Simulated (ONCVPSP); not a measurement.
**Pseudopotential generation, with input and output: Ho**

System: holmium (Ho, Z = 67), core [Kr] 4d10, reference valence 4f11 5s2 5p6 6s2, valence charge 21.
Method: ONCV potential, PBE, scalar-relativistic, made with ONCVPSP 4.0.1.

### The input
```
# ATOM AND REFERENCE CONFIGURATION
# atsym  z   nc   nv     iexc    psfile
  Ho 67.00    9    4        4      upf
#
#   n    l    f
    1    0    2.00
    2    0    2.00
    2    1    6.00
    3    0    2.00
    3    1    6.00
    3    2   10.00
    4    0    2.00
    4    1    6.00
    4    2   10.00
    4    3   11.00
    5    0    2.00
    5    1    6.00
    6    0    2.00
#
# PSEUDOPOTENTIAL AND OPTIMIZATION
# lmax
    3
#
#   l,   rc,      ep,       ncon, nbas, qcut
    0    2.30    0.00    5    9    6.80
    1    2.10    0.00    4    7    6.60
    2    2.00    0.44    3    8    4.10
    3    0.95    0.00    4    8   17.50
#
# LOCAL POTENTIAL
# lloc, lpopt,  rc(5),   dvloc0
    3    5    0.95    0.00
#
# VANDERBILT-KLEINMAN-BYLANDER PROJECTORs
# l, nproj, debl
    0    2    2.00
    1    2    3.60
    2    2    3.80
    3    0    1.80
#
# MODEL CORE CHARGE
# icmod, fcfact, rcfact
    0    0.00    0.00
#
# LOG DERIVATIVE ANALYSIS
# epsh1, epsh2, depsh
   -3.00    5.00    0.02
#
# OUTPUT GRID
# rlmax, drl
    6.00    0.01
#
# TEST CONFIGURATIONS
# ncnf
    4
# nvcnf
#   n    l    f
    4
    4    3   11.00
    5    0    2.00
    5    1    6.00
    6    0    1.00
#
    4
    4    3   11.00
    5    0    2.00
    5    1    6.00
    6    0    0.00
#
    4
    4    3   10.00
    5    0    2.00
    5    1    6.00
    6    0    0.00
#
    5
    4    3   11.00
    5    0    2.00
    5    1    6.00
    6    0    0.00
    6    1    1.00
#
```

Run as:
```bash
oncvpsp.x < Ho.dat > Ho.out
```

### Output (extracts)
```
ONCVPSP  (Optimized Norm-Conservinng Vanderbilt PSeudopotential)
scalar-relativistic version 4.0.1

#   n    l    f        energy (Ha)
    1    0    2.00    -2.0396229E+03
    2    0    2.00    -3.4115578E+02
    2    1    6.00    -3.0220647E+02
    3    0    2.00    -7.6195124E+01
    3    1    6.00    -6.4295070E+01
    3    2   10.00    -4.9207431E+01
    4    0    2.00    -1.5049956E+01
    4    1    6.00    -1.1134771E+01
    4    2   10.00    -5.8488219E+00
    4    3   11.00    -1.1551181E-01
    5    0    2.00    -1.8513137E+00
    5    1    6.00    -9.5059201E-01
    6    0    2.00    -1.3922608E-01

Reference configufation results
  iterations    34
  all-electron total energy (Ha)   -1.26163487D+04

Begin loop to  construct optimized pseudo wave functions
and semi-local pseudopoentials for all angular momenta

Calculating optimized projector #   1

 for l=   0

    Fraction of norm inside rc  0.976980
    Optimizing pswf for qcut=   6.80 a_B^-1,  ecut=  23.12 Ha
    Residual kinetic energy error=  1.34D-07 Ha

    Energy error per electron        Cutoff
         Ha          eV             Ha
         0.01000     0.27211       10.77
         0.00100     0.02721       14.46
         0.00010     0.00272       17.35
         0.00001     0.00027       19.48

Calculating optimized projector #   2

 for l=   0

    Fraction of norm inside rc  0.078604
    Optimizing pswf for qcut=   6.80 a_B^-1,  ecut=  23.12 Ha
    Residual kinetic energy error=  7.50D-08 Ha

    Energy error per electron        Cutoff
         Ha          eV             Ha
         0.01000     0.27211        6.87
         0.00100     0.02721       12.39
         0.00010     0.00272       16.03
         0.00001     0.00027       18.75

   Wellstate for l =  1  n =  8
     eigenvalue =   2.6494
     asymptotic potential =   3.1494
     half-point radius =  4.3723

Calculating optimized projector #   1

 for l=   1

    Fraction of norm inside rc  0.862015
    Optimizing pswf for qcut=   6.60 a_B^-1,  ecut=  21.80 Ha
    Residual kinetic energy error=  3.85D-07 Ha

    Energy error per electron        Cutoff
         Ha          eV             Ha
         0.01000     0.27211        5.68
         0.00100     0.02721       10.71
         0.00010     0.00272       15.75
         0.00001     0.00027       18.56

Calculating optimized projector #   2

 for l=   1

    Fraction of norm inside rc  0.119482
    Optimizing pswf for qcut=   6.60 a_B^-1,  ecut=  21.80 Ha
    Residual kinetic energy error=  1.43D-05 Ha

    Energy error per electron        Cutoff
         Ha          eV             Ha
         0.01000     0.27211        6.76
         0.00100     0.02721       15.20
         0.00010     0.00272       19.03
         0.00001     0.00027       24.07

WARNING wellstate: moderately localized bound state found for n= 5 l=  2
WARNING scattering state with energy  0.05000000
WARNING will be used for the first projector

   Wellstate for l =  2  n =  5
     eigenvalue =   0.0500
     asymptotic potential =   0.5500
     half-point radius =  3.6641

   Wellstate for l =  2  n =  7
     eigenvalue =   3.8500
     asymptotic potential =   4.3500
     half-point radius =  3.1341

Calculating optimized projector #   1

 for l=   2

    Fraction of norm inside rc  0.430767
    Optimizing pswf for qcut=   4.11 a_B^-1,  ecut=   8.45 Ha
    Residual kinetic energy error=  1.51D-03 Ha

    Energy error per electron        Cutoff
         Ha          eV             Ha
         0.01000     0.27211        6.50
         0.00100     0.02721        9.22
         0.00010     0.00272       40.43
         0.00001     0.00027       78.39

Calculating optimized projector #   2

 for l=   2

    Fraction of norm inside rc  0.171698
    Optimizing pswf for qcut=   4.11 a_B^-1,  ecut=   8.45 Ha
    Residual kinetic energy error=  5.36D-02 Ha

    Energy error per electron        Cutoff
         Ha          eV             Ha
         0.01000     0.27211        9.55
         0.00100     0.02721       12.53
         0.00010     0.00272       45.56
         0.00001     0.00027       75.76

Calculating optimized projector #   1

 for l=   3

    Fraction of norm inside rc  0.692285
    Optimizing pswf for qcut=  17.50 a_B^-1,  ecut= 153.06 Ha
    Residual kinetic energy error=  1.06D-04 Ha

    Energy error per electron        Cutoff
         Ha          eV             Ha
         0.01000     0.27211      118.98
         0.00100     0.02721      135.04
         0.00010     0.00272      158.77

Construct Vanderbilt / Kleinmman-Bylander projectors

B matrix Hermiticity error, ll=   0
   1   2    1.3929E-04

  Orthonormal projector coefficients  3.0938E+01  1.2535E+00

B matrix Hermiticity error, ll=   1
   1   2    3.2854E-04

  Orthonormal projector coefficients  2.4438E+01  1.0554E+00

B matrix Hermiticity error, ll=   2
   1   2   -2.9515E-04

  Orthonormal projector coefficients  1.9383E+01  1.8070E+00

Pseudoatom total energy -167.481533

Diagnostic tests using Vanderbilt-Kleinman-Bylander pseudopotentials
  1 or more projectors used as specified by nproj input data

   l    rcore       rmatch      e in        delta e   norm test  slope test

   0   2.3037135   2.3736592  -1.8513137   0.0000011   1.0001430   1.0001313
   0   2.3037135   2.3736592  -0.1392261   0.0000008   1.0000188   1.0000151

   1   2.1060019   2.1699446  -0.9505920  -0.0000010   1.0000893   1.0000950
   1   2.1060019   2.1699446   2.6494080   0.0000465   1.0001895   1.0001895

   2   2.0075895   2.0685442   0.0500000  -0.0001155   1.0000255   1.0000255
   2   2.0075895   2.0685442   3.8500000   0.0001159   0.9999325   0.9999325

   3   0.9504457   0.9793033  -0.1155118   0.0000486   0.9999840   0.9999049

 Testing for bound ghosts
   n   l    E NL Schr. Eq   E Basis Diag.   E Cutoff

       0                      -27.730448     66.24  WARNING - GHOST(-)
   1   0       -1.851313       -1.849078     66.24
   2   0       -0.139225       -0.117283     66.24

       1                      -10.944085     50.38  WARNING - GHOST(-)
   2   1       -0.950593       -0.948787     50.38

   3   2       -0.038326       -0.011166     85.22

 Testing for highly-localized positive-energy ghosts
       l    <radius>/rc     E Basis Diag.   E Cutoff

       0        0.672994        4.048158     66.24  WARNING - GHOST(+)

       2        0.208995        3.134927     85.22  WARNING - GHOST(+)

Test configuration 0

   n   l     f        eae           eps        diff
   1   0  2.0000-2039.62290091
   2   0  2.0000 -341.15578145
   2   1  6.0000 -302.20646956
   3   0  2.0000  -76.19512378
   3   1  6.0000  -64.29507009
   3   2 10.0000  -49.20743062
   4   0  2.0000  -15.04995608
   4   1  6.0000  -11.13477119
   4   2 10.0000   -5.84882187
   4   3 11.0000   -0.11551181   -0.11546317    4.86D-05
   5   0  2.0000   -1.85131365   -1.85131258    1.07D-06
   5   1  6.0000   -0.95059201   -0.95059306   -1.05D-06
   6   0  2.0000   -0.13922608   -0.13922529    7.92D-07

    Total energies and differences
      AE_ref= -1.26163487D+04  AE_tst= -1.26163487D+04  dif=  0.00D+00
      PS_ref= -1.67481533D+02  PS_tst= -1.67481533D+02  dif=  1.42D-13
      PSP excitation error= -1.42D-13

Test configuration 1

   n   l     f        eae           eps        diff
   1   0  2.0000-2039.86288166
   2   0  2.0000 -341.39475511
   2   1  6.0000 -302.44557870
   3   0  2.0000  -76.43277895
   3   1  6.0000  -64.53275153
   3   2 10.0000  -49.44523371
   4   0  2.0000  -15.28812980
   4   1  6.0000  -11.37314616
   4   2 10.0000   -6.08747897
   4   3 11.0000   -0.35465634   -0.35496666   -3.10D-04
   5   0  2.0000   -2.09299742   -2.09305428   -5.69D-05
   5   1  6.0000   -1.19171163   -1.19186071   -1.49D-04
   6   0  1.0000   -0.32895619   -0.32902021   -6.40D-05

    Total energies and differences
      AE_ref= -1.26163487D+04  AE_tst= -1.26161160D+04  dif=  2.33D-01
      PS_ref= -1.67481533D+02  PS_tst= -1.67249386D+02  dif=  2.32D-01
      PSP excitation error=  4.85D-04

Test configuration 2

   n   l     f        eae           eps        diff
   1   0  2.0000-2040.14541002
   2   0  2.0000 -341.67540190
   2   1  6.0000 -302.72642396
   3   0  2.0000  -76.71130269
   3   1  6.0000  -64.81131332
   3   2 10.0000  -49.72398569
   4   0  2.0000  -15.56744280
   4   1  6.0000  -11.65275653
   4   2 10.0000   -6.36749108
   4   3 11.0000   -0.63498034   -0.63554298   -5.63D-04
   5   0  2.0000   -2.37646026   -2.37629209    1.68D-04
   5   1  6.0000   -1.47301098   -1.47307795   -6.70D-05

    Total energies and differences
      AE_ref= -1.26163487D+04  AE_tst= -1.26156819D+04  dif=  6.67D-01
      PS_ref= -1.67481533D+02  PS_tst= -1.66815063D+02  dif=  6.66D-01
      PSP excitation error=  3.31D-04

Test configuration 3

psatom: WARNING lschvkbb convergence error n,l,iter=   4   3   3
ea(ii),et,emin,emax -1.154632E-01 -1.270095E-01 -1.270095E-01 -1.270095E-01
run_config: WARNING for fully non-local PS atom, stg. 1
 WARNING no output for configuration 4

Test configuration 4

   n   l     f        eae           eps        diff
   1   0  2.0000-2039.91403870
   2   0  2.0000 -341.44533445
   2   1  6.0000 -302.49618513
   3   0  2.0000  -76.48267583
   3   1  6.0000  -64.58265689
   3   2 10.0000  -49.49521565
   4   0  2.0000  -15.33846468
   4   1  6.0000  -11.42360149
   4   2 10.0000   -6.13810206
   4   3 11.0000   -0.40550616   -0.40605689   -5.51D-04
   5   0  2.0000   -2.14563149   -2.14549295    1.39D-04
   5   1  6.0000   -1.24330066   -1.24329956    1.09D-06
   6   1  1.0000   -0.22740367   -0.22757809   -1.74D-04

    Total energies and differences
      AE_ref= -1.26163487D+04  AE_tst= -1.26159862D+04  dif=  3.62D-01
      PS_ref= -1.67481533D+02  PS_tst= -1.67119631D+02  dif=  3.62D-01
      PSP excitation error=  5.79D-04
```

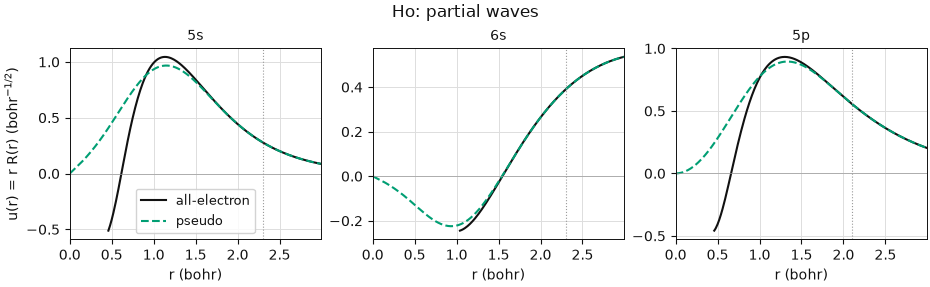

Fig. 1: All-electron valence functions (solid) with their pseudo partners (dashed). Dotted lines mark the matching radii. The innermost oscillations of some all-electron curves aren't drawn. Pseudo-waves: 5s has no node; 6s has a node at about 1.5 bohr; 5p has no node. A node in 6s is expected, since a lower shell of the same l is also in the valence and the two must stay orthogonal.

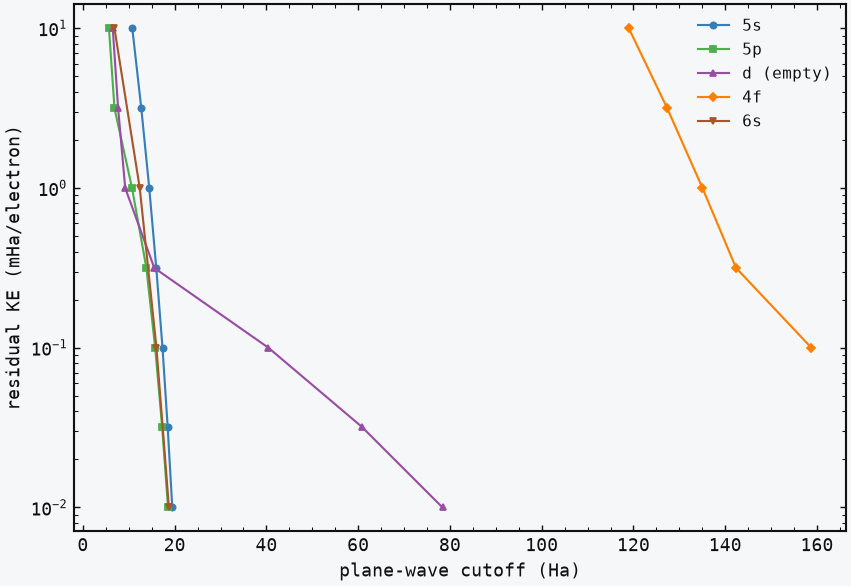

Fig. 2: Residual kinetic energy of the pseudo-waves (the first of each channel, and further valence shells) beyond the plane-wave cutoff, as the generator prints it.

- Cutoffs for the occupied states: 135 Ha for 1 mHa and 159 Ha for 0.1 mHa per electron. The first is set by 4f.
- Hardest wave at 1 mHa per electron: 4f, with rc = 0.95 bohr and qcut = 17.5 1/bohr. The optimisation minimises, but can't always remove, the kinetic energy above qcut²/2 = 153.1 Ha, and a larger rc would as a rule soften the wave at some cost in transferability.
- Cutoffs for 1 mHa per electron: 4f: 135 Ha; 5s: 14 Ha; 6s: 12 Ha; 5p: 11 Ha; d (empty): 9.2 Ha. The potential isn't sound: its ghost test gives GHOST(-) flagged for s at -754.6 eV, p at -297.8 eV; GHOST(+) flagged for s at 110.2 eV, d at 85.3 eV.

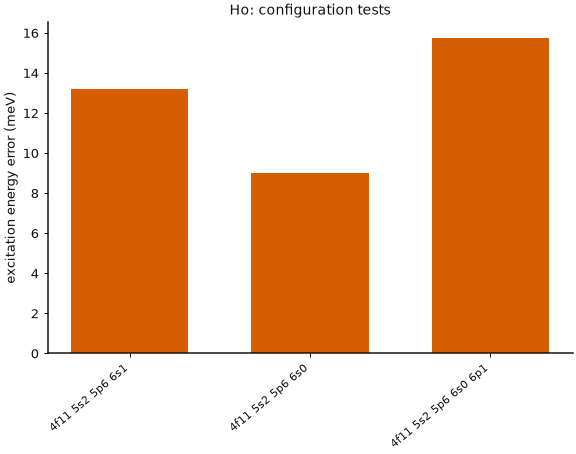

Fig. 3: Errors, all-electron minus pseudo, of the energies of valence configurations relative to the unpolarised reference 4f11 5s2 5p6 6s2. Not all tests gave a result: 1 of 4 tests not solved.

- Worst configuration: 4f11 5s2 5p6 6s0 6p1 (charge +1): the error is +16 meV on an all-electron energy of +9.86 eV relative to the reference, or 0.16 %.

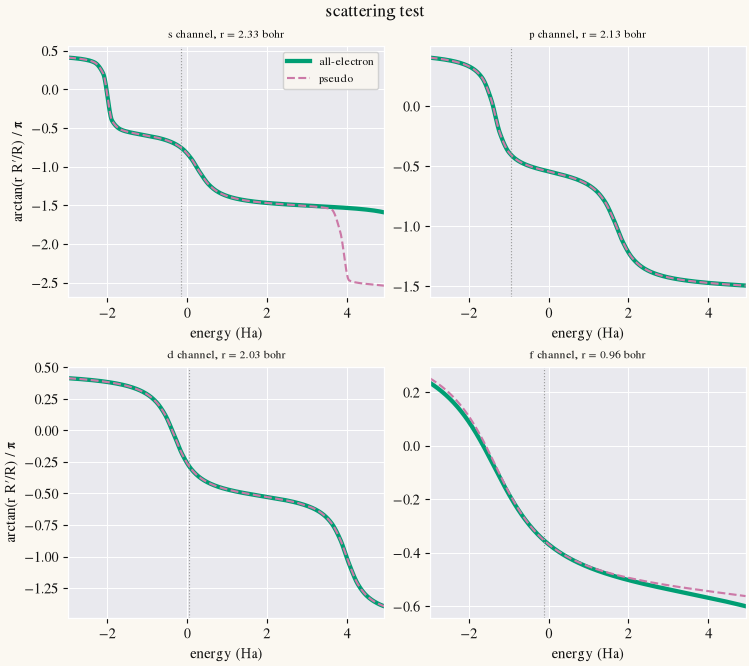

Fig. 4: Unwrapped phase arctan(r R′/R) in units of π against energy, all-electron (solid) and pseudo (dashed); the pseudo phase is matched to the all-electron one at the reference energy. Here R(r) is the radial function. The dotted line marks the reference energy of the channel.

- Range over which the phases agree within 0.05 rad: s: up to about 3.4 Ha; p: over the whole range drawn; d: over the whole range drawn; f: between about -1.5 and 3.1 Ha.
- Poles, where the radial function vanishes at the test radius: s: all-electron at -1.7 and 2.9 Ha, pseudo at -1.7, 2.8 and 4.3 Ha; p: all-electron at -0.5 Ha, pseudo at -0.5 Ha; d: all-electron at 1.5 Ha, pseudo at 1.5 Ha; f: all-electron at 1.9 Ha, pseudo at 2.2 Ha.

### Summary

- outcome: generated, with a ghost state
- cutoffs needed: 135 Ha and 159 Ha (the cutoffs at which the residual kinetic energy of the hardest occupied pseudo-wave falls to 1 and 0.1 mHa per electron)
- ghost test: GHOST(-) flagged for s at -754.6 eV, p at -297.8 eV; GHOST(+) flagged for s at 110.2 eV, d at 85.3 eV
- configuration tests: 1 of 4 tests not solved
- largest excitation error among the tests solved: +16 meV (all-electron minus pseudo) for 4f11 5s2 5p6 6s0 6p1
- clearest signs, in the scattering phases, of states that the all-electron atom lacks: s near 4.0 Ha
- range over which the phases arctan(r R′/R) at the test radius agree within 0.05 rad (a looser test near the poles than one of phase shifts): s: up to about 3.4 Ha; p: over the whole range computed; d: over the whole range computed; f: between about -1.5 and 3.1 Ha
- hardware: 1 CPU thread, shared host
- wall time: 4.6 s

### Notes

The potential has a bound ghost state, so it can't be used as it stands. Warnings of the program, in the generation or the tests: wellstate: moderately localized bound state found for n= 5 l= 2; psatom: WARNING lschvkbb convergence error n,l,iter= 4 3 3.
